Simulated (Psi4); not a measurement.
## CH2P2: molecular dynamics (part 1 of 2)

- system: CH2P2, SMILES P#CP
- method: r2SCAN/6-31G, RKS, dispersion D4 (Psi4 1.11)

The geometry comes from this level: GFN2-xTB (4 decimals).

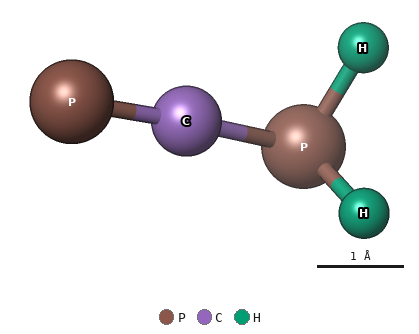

*The input geometry (ball-and-stick view, seen at a tilt).*

Bond lengths as drawn: C–P 1.56 to 1.75 Å and H–P 1.40 Å.

## Input file (run_ase.py)
```python
import numpy as np
from ase.calculators.psi4 import Psi4
from ase.io import read
from ase import units
from ase.md.velocitydistribution import MaxwellBoltzmannDistribution, Stationary
from ase.md.verlet import VelocityVerlet

mol = read('ch2p2.sdf')
calc = Psi4(atoms=mol, method='r2scan-d4', basis='6-31G', memory='1600MB', num_threads=1, charge=0, multiplicity=1, label='ch2p2')
mol.calc = calc

MaxwellBoltzmannDistribution(mol, temperature_K=600.0, rng=np.random.default_rng(815))
Stationary(mol)
dyn = VelocityVerlet(mol, 0.5 * units.fs)
def show():
    ep, ek = mol.get_potential_energy(), mol.get_kinetic_energy()
    print(f'step {dyn.nsteps:3d}  Epot {ep:14.6f}  Ekin {ek:9.6f}  Etot {ep + ek:14.6f} eV  T {mol.get_temperature():7.1f} K')
dyn.attach(show)
dyn.run(25)
```

## File ch2p2.sdf
```

     RDKit          3D

  5  4  0  0  0  0  0  0  0  0999 V2000
   -0.1843   -1.5262    1.8555 P   0  0  0  0  0  0  0  0  0  0  0  0
   -0.1794   -0.4633    0.7115 C   0  0  0  0  0  0  0  0  0  0  0  0
   -0.3452    0.8380   -0.4454 P   0  0  0  0  0  0  0  0  0  0  0  0
   -0.3139    0.0252   -1.5859 H   0  0  0  0  0  0  0  0  0  0  0  0
    1.0227    1.1262   -0.5357 H   0  0  0  0  0  0  0  0  0  0  0  0
  2  1  3  0
  3  2  1  0
  4  3  1  0
  5  3  1  0
M  END
$$$$
```

Run on 1 thread of Intel Xeon (Sapphire Rapids), 64 GiB of memory available, shared host.

Run as:
```bash
python run_ase.py
```

## Output
```
gradient() will perform analytic gradient computation.

   => Loading Basis Set <=

    Name: 6-31G
    Role: ORBITAL
    Keyword: BASIS

   => R2SCAN-D4(BJ,EEQ)ATM: Empirical Dispersion <=

        a1 =       0.515592
        a2 =       5.773429
       alp =      16.000000
        s6 =       1.000000
        s8 =       0.601875
        s9 =       1.000000
        ga =       3.000000
        gc =       2.000000
        wf =       6.000000

         ---------------------------------------------------------
                                   SCF
                              RKS Reference
                        1 Threads,   1525 MiB Core
         ---------------------------------------------------------

  ==> Geometry <==

    Molecular point group: c1
    Full point group: C1

    Geometry (in Angstrom), charge = 0, multiplicity = 1:

       Center              X                  Y                   Z               Mass
    ------------   -----------------  -----------------  -----------------  -----------------
         P            0.036116750473    -1.146928225666     1.252317793075    30.973761998420
         C            0.145626546887    -0.129251233031     0.030574918674    12.000000000000
         P           -0.133034251596     1.139096726274    -1.150356379706    30.973761998420
         H            0.063797202400     0.155182915210    -2.183897751827     1.007825032230
         H            1.180844486880     1.624476983356    -1.313760534179     1.007825032230

  Running in c1 symmetry.

  Rotational constants: A =      4.03888  B =      0.09364  C =      0.09356 [cm^-1]
  Rotational constants: A = 121082.71119  B =   2807.18034  C =   2804.84968 [MHz]
  Nuclear repulsion =  111.161521268937662

  Charge       = 0
  Multiplicity = 1
  Electrons    = 38
  Nalpha       = 19
  Nbeta        = 19

  ==> Algorithm <==

  SCF Algorithm Type is DF.
  DIIS enabled.
  MOM disabled.
  Fractional occupation disabled.
  Guess Type is SAD.
  Energy threshold   = 1.00e-08
  Density threshold  = 1.00e-08
  Integral threshold = 1.00e-12

  ==> Primary Basis <==

  Basis Set: 6-31G
    Blend: 6-31G
    Number of shells: 23
    Number of basis functions: 39
    Number of Cartesian functions: 39
    Spherical Harmonics?: false
    Max angular momentum: 1

  ==> DFT Potential <==

   => LibXC <=

    Version 7.1.2

   => Composite Functional: R2SCAN-D4BJEEQATM <=

    r2SCAN Meta-GGA XC Functional  (0.1021/acs.jpclett.0c02405)

    Deriv               =              1
    GGA                 =           TRUE
    Meta                =           TRUE

    Exchange Hybrid     =          FALSE
    MP2 Hybrid          =          FALSE

   => Exchange Functionals <=

    1.0000   XC_MGGA_X_R2SCAN

   => Correlation Functionals <=

    1.0000   XC_MGGA_C_R2SCAN

   => LibXC Density Thresholds  <==

    XC_MGGA_C_R2SCAN:  1.00E-15
    XC_MGGA_X_R2SCAN:  1.00E-11

   => Molecular Quadrature <=

    Radial Scheme          =       TREUTLER
    Pruning Scheme         =           NONE
    Nuclear Scheme         =       TREUTLER

    Blocking Scheme        =         OCTREE
    BS radius alpha        =              1
    Pruning alpha          =              1
    Radial Points          =             75
    Spherical Points       =            302
    Total Points           =         107135
    Total Blocks           =            861
    Max Points             =            256
    Max Functions          =             38
    Weights Tolerance      =       1.00E-15

   => Loading Basis Set <=

    Name: (6-31G AUX)
    Role: JKFIT
    Keyword: DF_BASIS_SCF

  ==> Integral Setup <==

  DFHelper Memory: AOs need 0.006 GiB; user supplied 0.865 GiB.
  SCF_SUBTYPE=INCORE selected. In-core MEM_DF algorithm will be used.
  Using in-core AOs.

  ==> MemDFJK: Density-Fitted J/K Matrices <==

    J tasked:                   Yes
    K tasked:                    No
    wK tasked:                   No
    Memory [MiB]:               885
    Algorithm:                 Core
    Schwarz Cutoff:           1E-12
    Mask sparsity (%):       3.1558
    Fitting Condition:        1E-10

   => Auxiliary Basis Set <=

  Basis Set: (6-31G AUX)
    Blend: CC-PVDZ-JKFIT
    Number of shells: 114
    Number of basis functions: 391
    Number of Cartesian functions: 391
    Spherical Harmonics?: false
    Max angular momentum: 3

  Cached 100.0% of DFT collocation blocks in 0.253 [GiB].

  Minimum eigenvalue in the overlap matrix is 8.4575574664E-03.
  Reciprocal condition number of the overlap matrix is 2.0702769261E-03.
    Using symmetric orthogonalization.

  ==> Pre-Iterations <==

  SCF Guess: Superposition of Atomic Densities via on-the-fly atomic UHF (no occupation information).

   -------------------------
    Irrep   Nso     Nmo
   -------------------------
     A         39      39
   -------------------------
    Total      39      39
   -------------------------

  ==> Iterations <==

                           Total Energy        Delta E     RMS |[F,P]|

   @DF-RKS iter SAD:  -721.46521135504872   -7.21465e+02   0.00000e+00
   @DF-RKS iter   1:  -721.55253032530288   -8.73190e-02   1.56332e-02 DIIS/ADIIS
   @DF-RKS iter   2:  -720.52450593857998    1.02802e+00   2.93860e-02 DIIS/ADIIS
   @DF-RKS iter   3:  -721.72619600221958   -1.20169e+00   5.30964e-03 DIIS/ADIIS
   @DF-RKS iter   4:  -721.75491232092259   -2.87163e-02   1.91397e-03 DIIS/ADIIS
   @DF-RKS iter   5:  -721.76009545713907   -5.18314e-03   8.24012e-04 DIIS/ADIIS
   @DF-RKS iter   6:  -721.76099172002318   -8.96263e-04   2.01552e-04 DIIS/ADIIS
   @DF-RKS iter   7:  -721.76103500526347   -4.32852e-05   4.27584e-05 DIIS
   @DF-RKS iter   8:  -721.76103662971900   -1.62446e-06   1.48354e-05 DIIS
   @DF-RKS iter   9:  -721.76103684300733   -2.13288e-07   2.66706e-06 DIIS
   @DF-RKS iter  10:  -721.76103685002442   -7.01709e-09   2.35744e-07 DIIS
   @DF-RKS iter  11:  -721.76103685008923   -6.48015e-11   2.43705e-08 DIIS
   @DF-RKS iter  12:  -721.76103685008945   -2.27374e-13   4.08486e-09 DIIS
  Energy and wave function converged.

  ==> Post-Iterations <==

   Electrons on quadrature grid:
      Ntotal   =   38.0000082587 ; deviation = 8.259e-06

    Orbital Energies [Eh]
    ---------------------

    Doubly Occupied:

       1A    -76.798233     2A    -76.773121     3A    -10.097458
       4A     -6.517007     5A     -6.487002     6A     -4.661253
       7A     -4.660116     8A     -4.655205     9A     -4.630524
      10A     -4.629712    11A     -4.628380    12A     -0.729036
      13A     -0.637967    14A     -0.454582    15A     -0.398399
      16A     -0.332821    17A     -0.301072    18A     -0.260188
      19A     -0.234920

    Virtual:

      20A     -0.084400    21A     -0.076234    22A      0.008293
      23A      0.040292    24A      0.083263    25A      0.139246
      26A      0.229621    27A      0.275385    28A      0.286340
      29A      0.328628    30A      0.358578    31A      0.364608
      32A      0.402457    33A      0.581596    34A      0.625159
      35A      0.643266    36A      0.877495    37A      0.899341
      38A      0.969117    39A      1.055736

    Final Occupation by Irrep:
              A
    DOCC [    19 ]
    NA   [    19 ]
    NB   [    19 ]

  @DF-RKS Final Energy:  -721.76103685008945

   => Energetics <=

    Nuclear Repulsion Energy =            111.1615212689376619
    One-Electron Energy =               -1216.6243695512976046
    Two-Electron Energy =                 436.1816157312564428
    DFT Exchange-Correlation Energy =     -52.4788667464410139
    Empirical Dispersion Energy =          -0.0009375525449071
    VV10 Nonlocal Energy =                  0.0000000000000000
    Total Energy =                       -721.7610368500894538

Computation Completed

Properties will be evaluated at   0.000000,   0.000000,   0.000000 [a0]

Properties computed using the SCF density matrix

 Multipole Moments:

 ------------------------------------------------------------------------------------
     Multipole            Electronic (a.u.)      Nuclear  (a.u.)        Total (a.u.)
 ------------------------------------------------------------------------------------

 L = 1.  Multiply by 2.5417464519 to convert [e a0] to [Debye]
 Dipole X            :         -0.9915601            1.2559847            0.2644245
 Dipole Y            :         -1.4002529            1.6755824            0.2753294
 Dipole Z            :          2.8701842           -3.3727597           -0.5025755
 Magnitude           :                                                    0.6311171

 ------------------------------------------------------------------------------------

	total time  =          4 seconds =       0.07 minutes

         ------------------------------------------------------------
                                   SCF GRAD
         ------------------------------------------------------------

  ==> Geometry <==

    Molecular point group: c1
    Full point group: C1

    Geometry (in Angstrom), charge = 0, multiplicity = 1:

       Center              X                  Y                   Z               Mass
    ------------   -----------------  -----------------  -----------------  -----------------
         P            0.036116750473    -1.146928225666     1.252317793075    30.973761998420
         C            0.145626546887    -0.129251233031     0.030574918674    12.000000000000
         P           -0.133034251596     1.139096726274    -1.150356379706    30.973761998420
         H            0.063797202400     0.155182915210    -2.183897751827     1.007825032230
         H            1.180844486880     1.624476983356    -1.313760534179     1.007825032230

  Nuclear repulsion =  111.161521268937662

  ==> Basis Set <==

  Basis Set: 6-31G
    Blend: 6-31G
    Number of shells: 23
    Number of basis functions: 39
    Number of Cartesian functions: 39
    Spherical Harmonics?: false
    Max angular momentum: 1

  ==> DFJKGrad: Density-Fitted SCF Gradients <==

    Gradient:                    1
    J tasked:                  Yes
    K tasked:                   No
    wK tasked:                  No
    Integrals threads:           1
    Memory [MiB]:             1144
    Schwarz Cutoff:          1E-12
    Fitting Condition:       1E-10

   => Auxiliary Basis Set <=

  Basis Set: (6-31G AUX)
    Blend: CC-PVDZ-JKFIT
    Number of shells: 114
    Number of basis functions: 391
    Number of Cartesian functions: 391
    Spherical Harmonics?: false
    Max angular momentum: 3

  ==> DFT Potential <==

   => LibXC <=

    Version 7.1.2

   => Composite Functional: R2SCAN-D4BJEEQATM <=

    r2SCAN Meta-GGA XC Functional  (0.1021/acs.jpclett.0c02405)

    Deriv               =              1
    GGA                 =           TRUE
    Meta                =           TRUE

    Exchange Hybrid     =          FALSE
    MP2 Hybrid          =          FALSE

   => Exchange Functionals <=

    1.0000   XC_MGGA_X_R2SCAN

   => Correlation Functionals <=

    1.0000   XC_MGGA_C_R2SCAN

   => LibXC Density Thresholds  <==

    XC_MGGA_C_R2SCAN:  1.00E-15
    XC_MGGA_X_R2SCAN:  1.00E-11

   => Molecular Quadrature <=

    Radial Scheme          =       TREUTLER
    Pruning Scheme         =           NONE
    Nuclear Scheme         =       TREUTLER

    Blocking Scheme        =         OCTREE
    BS radius alpha        =              1
    Pruning alpha          =              1
    Radial Points          =             75
    Spherical Points       =            302
    Total Points           =         107135
    Total Blocks           =            861
    Max Points             =            256
    Max Functions          =             38
    Weights Tolerance      =       1.00E-15

  -Total Gradient:
     Atom            X                  Y                   Z
    ------   -----------------  -----------------  -----------------
       1       -0.004067992423    -0.000385825673     0.005351301319
       2        0.002497700282     0.014693491997    -0.038706184269
       3        0.011378724415    -0.001832008492     0.022046489344
       4        0.006142535679    -0.003790760272     0.014212866613
       5       -0.016405437914    -0.008524845962    -0.002547621310

	total time  =          0 seconds =       0.00 minutes
```

## Standard output
```
step   0  Epot  -19640.176505  Ekin  0.443519  Etot  -19639.732986 eV  T   686.2 K
step   1  Epot  -19640.170317  Ekin  0.437389  Etot  -19639.732928 eV  T   676.8 K
step   2  Epot  -19640.162588  Ekin  0.429680  Etot  -19639.732908 eV  T   664.8 K
step   3  Epot  -19640.151630  Ekin  0.418737  Etot  -19639.732893 eV  T   647.9 K
step   4  Epot  -19640.135918  Ekin  0.403062  Etot  -19639.732856 eV  T   623.6 K
step   5  Epot  -19640.114598  Ekin  0.381820  Etot  -19639.732778 eV  T   590.8 K
step   6  Epot  -19640.087808  Ekin  0.355160  Etot  -19639.732648 eV  T   549.5 K
step   7  Epot  -19640.056752  Ekin  0.324276  Etot  -19639.732476 eV  T   501.7 K
step   8  Epot  -19640.023532  Ekin  0.291248  Etot  -19639.732284 eV  T   450.6 K
step   9  Epot  -19639.990779  Ekin  0.258698  Etot  -19639.732080 eV  T   400.3 K
step  10  Epot  -19639.961314  Ekin  0.229393  Etot  -19639.731921 eV  T   354.9 K
step  11  Epot  -19639.937669  Ekin  0.205869  Etot  -19639.731800 eV  T   318.5 K
step  12  Epot  -19639.921842  Ekin  0.190122  Etot  -19639.731720 eV  T   294.2 K
step  13  Epot  -19639.915095  Ekin  0.183406  Etot  -19639.731689 eV  T   283.8 K
step  14  Epot  -19639.917855  Ekin  0.186133  Etot  -19639.731722 eV  T   288.0 K
step  15  Epot  -19639.929694  Ekin  0.197871  Etot  -19639.731823 eV  T   306.2 K
step  16  Epot  -19639.949380  Ekin  0.217409  Etot  -19639.731970 eV  T   336.4 K
step  17  Epot  -19639.975027  Ekin  0.242880  Etot  -19639.732146 eV  T   375.8 K
step  18  Epot  -19640.004292  Ekin  0.271928  Etot  -19639.732364 eV  T   420.7 K
step  19  Epot  -19640.034488  Ekin  0.301910  Etot  -19639.732578 eV  T   467.1 K
step  20  Epot  -19640.062894  Ekin  0.330146  Etot  -19639.732747 eV  T   510.8 K
step  21  Epot  -19640.087095  Ekin  0.354202  Etot  -19639.732893 eV  T   548.0 K
step  22  Epot  -19640.105184  Ekin  0.372198  Etot  -19639.732986 eV  T   575.9 K
step  23  Epot  -19640.116161  Ekin  0.383110  Etot  -19639.733051 eV  T   592.8 K
step  24  Epot  -19640.120085  Ekin  0.387009  Etot  -19639.733077 eV  T   598.8 K
step  25  Epot  -19640.118191  Ekin  0.385154  Etot  -19639.733037 eV  T   595.9 K
```

The Psi4 run behind this (5 atoms in its input) took 2.1 min (wall time) on one thread of Intel Xeon Platinum 8488C (Sapphire Rapids). The machine was shared, so the time is rough.
